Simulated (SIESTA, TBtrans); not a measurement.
# Green-function transport: 1,3-diethynylbenzene between adatoms on two Pt(111) faces, 3 x 3 cell, part 2 of 3

A study of how the conductance of 1,3-diethynylbenzene between adatoms on two Pt(111) faces, 3 x 3 cell changes with the level of theory. The current runs along the third cell vector; the first and last atoms are layers of the leads.

SIESTA 5.4.2 and TBtrans 5.4.2; PBE, numerical atomic orbitals (DZP), PseudoDojo norm-conserving files converted to PSML; other levels are named step by step (the session's first sound run).

So far. Step 2 (The electrode): SIESTA lists orbital radii in bohr. The longest on the lead's atoms, 6.39 bohr, is 3.38 Å, so two such orbitals overlap up to 6.77 Å; the nearest atoms of layers two apart are 9.31 Å apart. The projectors of the pseudopotentials let the Hamiltonian reach a little farther than the overlap.

### Step 3. Self-consistent junction, 0 V, case PBE, DZP

This step: PBE, numerical atomic orbitals (DZP), PseudoDojo norm-conserving files converted to PSML; periodic run of the junction (SIESTA 5.4.2).

The junction runs as a periodic cell, and its Hamiltonian is saved for the transmission.

DEV.fdf

```
SystemLabel DEV
NumberOfAtoms 88
NumberOfSpecies 3
%block ChemicalSpeciesLabel
  1 78 Pt
  2 6 C
  3 1 H
%endblock ChemicalSpeciesLabel
LatticeConstant 1.0 Ang
%block LatticeVectors
  8.421642 0.000000 0.000000
  4.210821 7.293356 0.000000
  0.000000 0.000000 31.066744
%endblock LatticeVectors
AtomicCoordinatesFormat Ang
%block AtomicCoordinatesAndAtomicSpecies
  0.000000 0.000000 1.146040 1
  1.403607 2.431119 1.146040 1
  2.807214 4.862237 1.146040 1
  2.807214 0.000000 1.146040 1
  4.210821 2.431119 1.146040 1
  5.614428 4.862237 1.146040 1
  5.614428 0.000000 1.146040 1
  7.018035 2.431119 1.146040 1
  8.421642 4.862237 1.146040 1
  1.403607 0.810373 3.438121 1
  2.807214 3.241491 3.438121 1
  4.210821 5.672610 3.438121 1
  4.210821 0.810373 3.438121 1
  5.614428 3.241491 3.438121 1
  7.018035 5.672610 3.438121 1
  7.018035 0.810373 3.438121 1
  8.421642 3.241491 3.438121 1
  9.825249 5.672610 3.438121 1
  2.807214 1.620746 5.730201 1
  4.210821 4.051864 5.730201 1
  5.614428 6.482983 5.730201 1
  5.614428 1.620746 5.730201 1
  7.018035 4.051864 5.730201 1
  8.421642 6.482983 5.730201 1
  8.421642 1.620746 5.730201 1
  9.825249 4.051864 5.730201 1
  11.228856 6.482983 5.730201 1
  4.210821 2.431119 7.793074 1
  4.764255 2.750653 9.751438 2
  5.283787 3.050614 10.791669 2
  7.589100 4.381626 11.094675 3
  5.902410 3.407787 12.031454 2
  7.112434 4.106415 12.032637 2
  8.658619 4.999131 13.241291 3
  7.717323 4.455658 13.241291 2
  5.296852 3.058157 13.241292 2
  4.355031 2.514381 13.241292 3
  7.112434 4.106415 14.449946 2
  5.902411 3.407787 14.451129 2
  7.589101 4.381627 15.387908 3
  5.283788 3.050614 15.690914 2
  4.764255 2.750653 16.731145 2
  4.210821 2.431119 18.689509 1
  1.403607 0.810373 20.752381 1
  2.807214 3.241491 20.752381 1
  4.210821 5.672610 20.752381 1
  4.210821 0.810373 20.752381 1
  5.614428 3.241491 20.752381 1
  7.018035 5.672610 20.752381 1
  7.018035 0.810373 20.752381 1
  8.421642 3.241491 20.752381 1
  9.825249 5.672610 20.752381 1
  2.807214 1.620746 23.044462 1
  4.210821 4.051864 23.044462 1
  5.614428 6.482983 23.044462 1
  5.614428 1.620746 23.044462 1
  7.018035 4.051864 23.044462 1
  8.421642 6.482983 23.044462 1
  8.421642 1.620746 23.044462 1
  9.825249 4.051864 23.044462 1
  11.228856 6.482983 23.044462 1
  0.000000 0.000000 25.336543 1
  1.403607 2.431119 25.336543 1
  2.807214 4.862237 25.336543 1
  2.807214 0.000000 25.336543 1
  4.210821 2.431119 25.336543 1
  5.614428 4.862237 25.336543 1
  5.614428 0.000000 25.336543 1
  7.018035 2.431119 25.336543 1
  8.421642 4.862237 25.336543 1
  1.403607 0.810373 27.628623 1
  2.807214 3.241491 27.628623 1
  4.210821 5.672610 27.628623 1
  4.210821 0.810373 27.628623 1
  5.614428 3.241491 27.628623 1
  7.018035 5.672610 27.628623 1
  7.018035 0.810373 27.628623 1
  8.421642 3.241491 27.628623 1
  9.825249 5.672610 27.628623 1
  2.807214 1.620746 29.920704 1
  4.210821 4.051864 29.920704 1
  5.614428 6.482983 29.920704 1
  5.614428 1.620746 29.920704 1
  7.018035 4.051864 29.920704 1
  8.421642 6.482983 29.920704 1
  8.421642 1.620746 29.920704 1
  9.825249 4.051864 29.920704 1
  11.228856 6.482983 29.920704 1
%endblock AtomicCoordinatesAndAtomicSpecies
XC.Functional GGA
XC.Authors PBE
PAO.BasisSize DZP
PAO.EnergyShift 0.01 Ry
PAO.SplitNorm 0.15
Mesh.Cutoff 300 Ry
ElectronicTemperature 300 K
Spin non-polarized
MaxSCFIterations 200
SCF.MustConverge true
SCF.DM.Tolerance 0.0001
SCF.H.Tolerance 0.001 eV
SCF.Mixer.Method Pulay
SCF.Mixer.Weight 0.05
SCF.Mixer.History 10
WriteMullikenPop 1
%block kgrid.MonkhorstPack
  4 0 0 0.0
  0 4 0 0.0
  0 0 2 0.0
%endblock kgrid.MonkhorstPack
%block TS.Elecs
  Left
  Right
%endblock TS.Elecs
%block TS.Elec.Left
  HS ELEC.TSHS
  chemical-potential Left
  semi-inf-direction -A3
  electrode-position 1
  bulk false
  Eta 0.0001 eV
  Out-of-core true
  tbt.Out-of-core false
%endblock TS.Elec.Left
%block TS.Elec.Right
  HS ELEC.TSHS
  chemical-potential Right
  semi-inf-direction +A3
  electrode-position end -1
  bulk false
  Eta 0.0001 eV
  Out-of-core true
  tbt.Out-of-core false
%endblock TS.Elec.Right
%block TS.ChemPots
  Left
  Right
%endblock TS.ChemPots
%block TS.ChemPot.Left
  mu V/2
  contour.eq
    begin
      C-Left
      T-Left
    end
%endblock TS.ChemPot.Left
%block TS.Contour.C-Left
  part circle
  from -120.0 eV + V/2 to -10 kT + V/2
  points 40
  method g-legendre
%endblock TS.Contour.C-Left
%block TS.Contour.T-Left
  part tail
  from prev to inf
  points 10
  method g-fermi
%endblock TS.Contour.T-Left
%block TS.ChemPot.Right
  mu -V/2
  contour.eq
    begin
      C-Right
      T-Right
    end
%endblock TS.ChemPot.Right
%block TS.Contour.C-Right
  part circle
  from -120.0 eV - V/2 to -10 kT - V/2
  points 40
  method g-legendre
%endblock TS.Contour.C-Right
%block TS.Contour.T-Right
  part tail
  from prev to inf
  points 10
  method g-fermi
%endblock TS.Contour.T-Right
TS.Elecs.Neglect.Principal true
TS.Contours.Eq.Pole 2.5 eV
%block TS.Contours.nEq
  neq
%endblock TS.Contours.nEq
%block TS.Contour.nEq.neq
  part line
  from -|V|/2 - 5 kT to |V|/2 + 5 kT
  delta 0.02 eV
  method mid-rule
%endblock TS.Contour.nEq.neq
SaveElectrostaticPotential true
DM.UseSaveDM true
SolutionMethod diagon
TS.HS.Save true
```

Started as:

```sh
OMP_NUM_THREADS=1 mpirun -n 4 siesta DEV.fdf > dzp.scf0.out
```

The log of the run:

```text
[set-up: chosen lines alone; mixer, timer, moment and ruler lines and repeats of a warning are left out throughout]
                           *  WELCOME TO SIESTA  *
reinit: Reading from file DEV.fdf
reinit: System Label: DEV
Semicore shell(s) with  8 electrons included in the valence for Pt
# WARNING: This information might be incomplete!
siesta: System type = bulk
initatomlists: Number of atoms, orbitals, and projectors:     88  1556  2468
redata: Spin configuration                          = none
redata: Mesh Cutoff                                 =   300.0000 Ry
redata: Max. number of SCF Iter                     =      200
Total number of electrons:  1376.000000
siesta: k-grid: Number of k-points = 23
Attempting to read DM from file... Failed...
InitMesh: MESH = 80 x 80 x 324 = 2073600
InitMesh: Mesh cutoff (required, used) =   300.000   300.608 Ry
[...]
iscf     Eharris(eV)        E_KS(eV)     FreeEng(eV)     dDmax    Ef(eV) dHmax(eV)
   scf:    1  -258051.641739  -262385.498259  -262385.756648  1.905635  0.240761145.122019
   scf:    2  -204240.176584  -247489.068812  -247489.160900  2.312556 -1.679208393.611765
   scf:    3  -255419.504916  -263644.824532  -263645.130890  2.034159 -1.237867102.775278
   scf:    4  -260466.621392  -263400.859672  -263401.107428  0.390504 -1.700905110.413165
   scf:    5  -263949.446148  -264195.430343  -264195.679794  0.188540 -1.757820 42.756105
   scf:    6  -264543.700550  -264456.223915  -264456.517754  0.166249 -1.997052 12.512853
   scf:    7  -263412.621950  -264191.137386  -264191.406391  0.366479 -3.298260 45.056075
   scf:    8  -264612.436767  -264450.101059  -264450.430807  0.122479 -3.245329 31.231945
   scf:    9  -264500.891197  -264487.041285  -264487.367740  0.064468 -3.387853 16.081548
   scf:   10  -264476.945850  -264484.989502  -264485.311587  0.080588 -3.529343 18.039619
   scf:   11  -264501.042474  -264551.033668  -264551.362116  0.114355 -3.363107  6.287555
   scf:   12  -264557.162874  -264554.326248  -264554.659047  0.017306 -3.380314  5.066461
   scf:   13  -264559.542410  -264559.127026  -264559.472416  0.021374 -3.417881  2.212648
   scf:   14  -264559.737937  -264559.510061  -264559.855447  0.012341 -3.436133  0.953555
   scf:   15  -264559.958381  -264559.788023  -264560.135223  0.012500 -3.451528  0.349068
   scf:   16  -264559.884455  -264559.849030  -264560.197661  0.008368 -3.458474  0.385481
   scf:   17  -264559.863144  -264559.863593  -264560.212352  0.002293 -3.458792  0.323752
   scf:   18  -264559.874657  -264559.872361  -264560.221431  0.001971 -3.458190  0.295251
   scf:   19  -264559.881559  -264559.877581  -264560.227147  0.001967 -3.455076  0.166468
   scf:   20  -264559.882117  -264559.880560  -264560.230593  0.001720 -3.453335  0.060154
   scf:   21  -264559.881481  -264559.881141  -264560.231420  0.000693 -3.452238  0.075542
   scf:   22  -264559.882526  -264559.881919  -264560.232709  0.001290 -3.452338  0.052727
   scf:   23  -264559.882248  -264559.882152  -264560.233510  0.001513 -3.452852  0.052277
   scf:   24  -264559.882215  -264559.882193  -264560.233754  0.000603 -3.453184  0.037077
   scf:   25  -264559.882090  -264559.882175  -264560.234003  0.000852 -3.453949  0.013609
   scf:   26  -264559.882140  -264559.882160  -264560.234032  0.000130 -3.454083  0.007850
   scf:   27  -264559.882146  -264559.882154  -264560.234051  0.000097 -3.454267  0.005029
   scf:   28  -264559.882117  -264559.882137  -264560.234062  0.000106 -3.454463  0.006350
   scf:   29  -264559.882146  -264559.882143  -264560.234066  0.000032 -3.454514  0.002854
   scf:   30  -264559.882098  -264559.882122  -264560.234071  0.000067 -3.454671  0.005815
   scf:   31  -264559.882088  -264559.882105  -264560.234077  0.000074 -3.454921  0.004732
   scf:   32  -264559.882054  -264559.882080  -264560.234080  0.000088 -3.455273  0.003224
   scf:   33  -264559.882079  -264559.882080  -264560.234082  0.000052 -3.455586  0.001570
   scf:   34  -264559.882041  -264559.882061  -264560.234082  0.000037 -3.455794  0.000933
SCF Convergence by DM+H criterion
max |DM_out - DM_in|         :     0.0000366247
max |H_out - H_in|      (eV) :     0.0009332531
SCF cycle converged after 34 iterations
[...]
siesta: E_KS(eV) =          -264559.8821
[...]
Max    7.816373    constrained
[...]
[... cut ...]
[...]
siesta: Final energy (eV):
siesta:  Band Struct. =  -45350.188158
siesta:       Kinetic =   76093.594260
siesta:       Hartree =  956128.764068
siesta:         Edftu =       0.000000
siesta:       Eso     =       0.000000
siesta:    Ext. field =       0.000000
siesta:         Exch. =  -45470.174982
siesta:         Corr. =   -2945.062058
siesta:     Bulk bias =       0.000000
siesta:   Exch.-corr. =  -48415.237040
siesta:  Ion-electron =-1998774.119472
siesta:       Ion-ion =  750407.116123
siesta:       Ekinion =       0.000000
siesta: D3 dispersion =       0.000000
siesta:         Total = -264559.882061
siesta:         Fermi =      -3.455794
[...]
WARNING: BASIS_ENTHALPY and BASIS_HARRIS_ENTHALPY files are deprecated. They will be removed in future releases.
[...]
dhscf: Vacuum level (max, mean) =    2.138251    1.858308 eV
[...]
Job completed
Job completed
```

Elapsed: 56 min, on 4 MPI ranks of Arm Neoverse V1, shared host; peak memory 1.8 GiB.

This step gave:

- free energy: -264560.2341 eV
- Fermi energy: -3.456 eV
- orbitals: 1556

This run is periodic; the leads' self-energies come in only at the next step. The largest force on an atom between the electrode layers is 8.6 eV/Å, so this geometry lies far from its minimum at this level.

### Step 4. Transmission at zero bias, case PBE, DZP

This step: PBE, numerical atomic orbitals (DZP), PseudoDojo norm-conserving files converted to PSML; Hamiltonian of the periodic cell between leads' self-energies (TBtrans 5.4.2).

With the Hamiltonian fixed, the transmission follows on an energy grid along the real axis; no further self-consistency is needed.

TBT.fdf

```
TS.Voltage 0 eV
TBT.HS DEV.TSHS
%block TBT.k
  4 0 0 0.0
  0 4 0 0.0
  0 0 1 0.0
%endblock TBT.k
%block TBT.Contour.line
  from -1.02 eV to 1.02 eV
  delta 0.04 eV
  method mid-rule
%endblock TBT.Contour.line
TBT.T.Bulk true
TBT.DOS.Gf true
TBT.T.Eig 3
TBT.Elecs.Eta 0.0001 eV
%include DEV.fdf
```

Started as:

```sh
OMP_NUM_THREADS=1 mpirun -n 4 tbtrans TBT.fdf > dzp.tbt0.out
```

The log of the run:

```text
[set-up: chosen lines alone; mixer, timer, moment and ruler lines and repeats of a warning are left out throughout]
                           *  WELCOME TO TBtrans  *
reinit: Reading from file TBT.fdf
reinit: System Label: DEV
tbt: Number of transport k-points = 10
tbt: Electronic temperature (reference)             =  300.0000 K
tbt: No applied bias
tbt:           >> Electrodes <<
tbt: >> Left
tbt:   Chemical shift                               =    0.000000 eV
tbt:   Electronic temperature                       =  300.000000 K
tbt:   Electrode self-energy imaginary Eta          =  0.1000E-03 eV
tbt: >> Right
tbt:   Chemical shift                               =    0.000000 eV
tbt:   Electronic temperature                       =  300.000000 K
tbt:   Electrode self-energy imaginary Eta          =  0.1000E-03 eV
ts:              >> TBtrans contour <<
 Left principal cell is perfect!
 Right principal cell is perfect!
Region (34): [A]-device
  [ 28 -- 61 ]
  [ 1 -- 27 ]
  [ 28 -- 31 ]
  [ 62 -- 88 ]
  [ 43 -- 61 ]
Region (3): [TRI] device region
tbt: [memory] sum of electrode and sparse: 61.717 MB
tbt: Estimated file size of DEV.TBT.nc: 3.053 MB
[...]
Currents (ensure entire Fermi function window):
Left -> Right, V [V] / I [A]:  0.00000     V /  0.00000     A
Left -> Right, V [V] / P [W]:  0.00000     V /  0.00000     W
```

The job ended after 29 min (4 MPI ranks; peak memory 0.69 GiB).

Numbers from this step:

```yaml
transmission_at_the_fermi_level: 0.06523
open_channels_of_the_lead: 16.23
conductance: 0.06491 G₀
```

One spin. Transmission against energy, zero at the Fermi level:

```tsv
energy (eV)	transmission
-1.000	0.343
-0.800	0.479
-0.600	0.301
-0.400	0.326
-0.360	0.360
-0.200	0.153
0.000	0.0652
0.200	0.0287
0.400	0.00304
0.600	4.6e-4
0.800	1.4e-4
1.000	8.8e-5
```

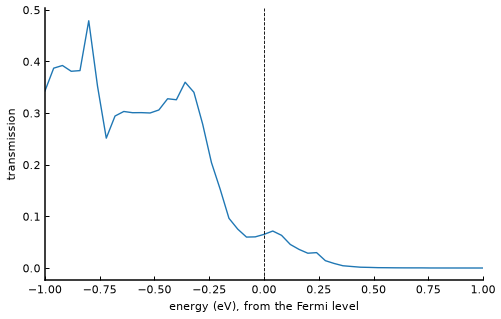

Transmission against energy.

At the mean Fermi level; k in fractions of b1, b2. Transmission by k:

```tsv
k1	k2	weight	t
-0.25	6.68e-18	0.125	0.04453
0	0	0.0625	0.07846
0.5	-1.34e-17	0.0625	0.1166
-0.25	0.25	0.125	0.03113
0	0.25	0.125	0.04453
0.25	0.25	0.125	0.03901
0.5	0.25	0.125	0.09033
-0.25	0.5	0.125	0.09034
0	0.5	0.0625	0.1166
0.5	0.5	0.0625	0.05216
```

One spin. The open channels of the lead by energy, zero at the Fermi level:

```tsv
energy (eV)	open channels of the lead
-1.000	16.8
-0.800	14.6
-0.600	14.6
-0.400	15.7
-0.200	17.0
0.000	16.2
0.200	11.6
0.400	8.43
0.600	6.93
0.800	5.81
1.000	5.81
```

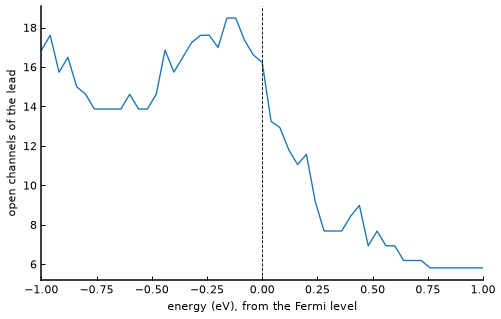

Open channels of the lead, plotted against energy.

Table of eigenchannel transmission by energy, zero at the Fermi level:

```tsv
energy (eV)	channel 1	channel 2
-1.000	0.315	0.0275
-0.800	0.440	0.0390
-0.600	0.261	0.0395
-0.400	0.283	0.0428
-0.200	0.143	0.00961
0.000	0.0587	0.00654
0.200	0.0253	0.00345
0.400	0.00249	5.5e-4
0.600	3.1e-4	1.6e-4
0.800	1.1e-4	2.9e-5
1.000	8.3e-5	4.3e-6
```

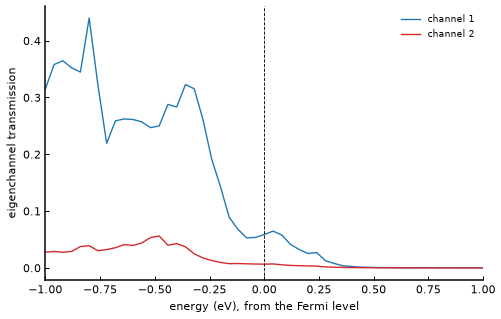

Eigenchannel transmission, plotted against energy.

The conductance is 0.0649 G0. The largest eigenchannels at the Fermi level pass 0.059 and 0.0065 (means over the transverse mesh). By hand: With G0 = 2e²/h = 77.48 µS, G = 0.0649 × 77.48 µS = 5.03 µS, a resistance of 199 kΩ a cell.

(Continued in part 3 of 3.)

[Logs are printed without paths, hosts, clocks, repeated set-up lines and the standing remarks that a program may print on its own settings, such as how far it seeks lower states.]

[Hosts, paths, dates, database ids (printed as entryN), source tags and the programs' standing remarks are cut or masked in the printed files.]

[The hand estimate by Mott's formula is printed only where it lies within 25 % of the full integral.]
